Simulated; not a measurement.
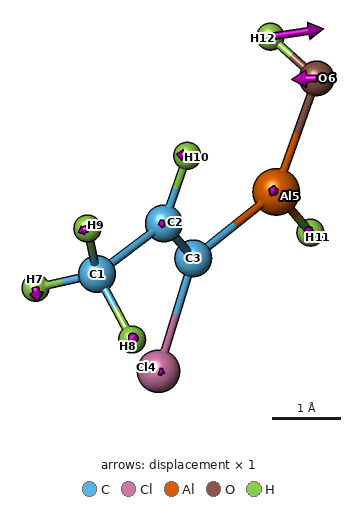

This is a relaxation of C3H6AlClO. The starting structure is drawn; purple arrows show the displacements, at their true length. The two geometries are superimposed by the best rigid fit.

Style: ball-and-stick. Shown from a free direction.

The run was meant to prepare an end point of a later path (hydrogen shift) calculation, from a guessed geometry; whether the relaxed structure still is that end point isn't judged here.

Computed with an electronic-structure code, RKS PBE/6-31G.

Input file:
```yaml
crystal:
  periodic: [false, false, false]
  atoms:
    - { symbol: C, position_ang: [1.8116, -1.1215, 0.6552] }
    - { symbol: C, position_ang: [0.494, -0.2905, 0.4839] }
    - { symbol: C, position_ang: [0.0318, 0.1493, -0.7226] }
    - { symbol: Cl, position_ang: [1.0192, -0.1584, -2.2051] }
    - { symbol: Al, position_ang: [-1.6102, 1.1749, -0.8642] }
    - { symbol: O, position_ang: [-2.5876, 1.5682, 0.6611] }
    - { symbol: H, position_ang: [1.7242, -2.0197, 0.0684] }
    - { symbol: H, position_ang: [2.6688, -0.4636, 0.2816] }
    - { symbol: H, position_ang: [1.9209, -1.3082, 1.7564] }
    - { symbol: H, position_ang: [-0.0778, -0.0666, 1.402] }
    - { symbol: H, position_ang: [-2.1319, 1.6891, -2.2513] }
    - { symbol: H, position_ang: [-3.1861, 0.7919, 0.7684] }
basis:
  gaussian: { orbitals: "6-31G" }
hamiltonian:
  xc: pbe
relax:
  f_tol: 0.02
  max_steps: 50
```

Launched with:
```bash
dft run input.yaml --threads 1 --pin off --max-ram 2048MiB --backend cpu --events-out ev --progress --plain --runs-dir out
```

> Which element moves most?

Hydrogen: up to 0.81 Å, against 0.39 Å for oxygen.

> What happened in the run?

After 12 geometry steps the energy has fallen by 61.4 kJ/mol. Largest force component: 2.5 eV/Å at the start, 0.019 eV/Å at the end. H12 moves most after the best rigid fit: 0.81 Å. Largest moves by element: H 0.81 Å, O 0.39 Å, Al 0.16 Å, Cl 0.10 Å, C 0.10 Å. Near-neighbour distances that change, for instance: Al5–O6 1.854 → 1.743 Å, C3–Cl4 1.808 → 1.873 Å, C1–C2 1.567 → 1.505 Å, Al5–H11 1.569 → 1.608 Å. Bond angles that change, for instance: Al5–O6–H12 104.0° → 134.8°, C3–Al5–O6 119.9° → 111.2°, C2–C3–Al5 121.4° → 128.3°. Among other motions, groups turn about Al5–O6 by about 90°.

The PBE/6-31G relaxation behind this (12 atoms in its input) needed 93 s of wall time on one thread of Intel Xeon Platinum 8259CL (Skylake/Cascade Lake). The host was shared, and the program was a development build.
